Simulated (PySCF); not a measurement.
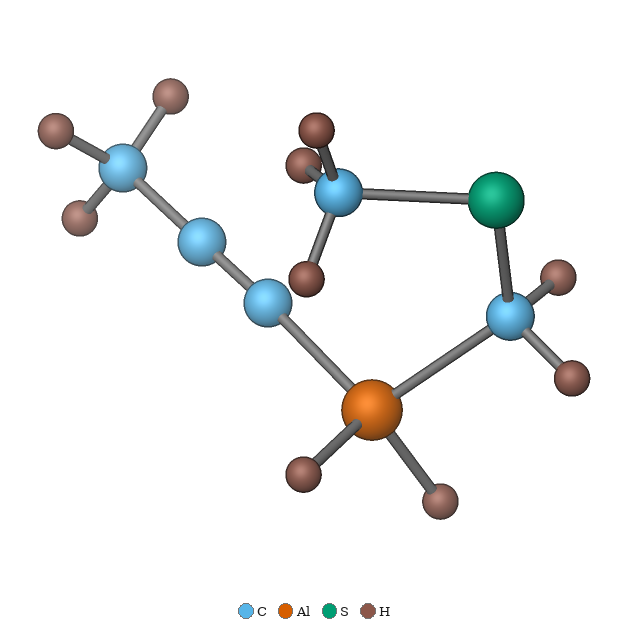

State: charge −1, singlet. Computed geometry: GFN2-xTB optimisation. No frequency run is at hand to confirm it as a minimum. Level of theory: ωB97X-D/def2-SVPD, gas phase (PySCF 2.14.0).

Give the mean static polarisability at this level.

125.0 bohr³.

What is the HOMO energy (Kohn–Sham orbital)?

−3.89 eV.

The geometry is semi-empirical. Around Al such bond lengths and angles can be off by a tenth of an ångström or more and by several degrees, and values that hang on the shape move with them.

Timing: the TDDFT wB97X-D/def2-SVPD run behind this (17 atoms in its input) needed 85 s of wall time on one thread of Arm Neoverse N1, with a peak memory of 0.98 GiB. The host was shared with other jobs.
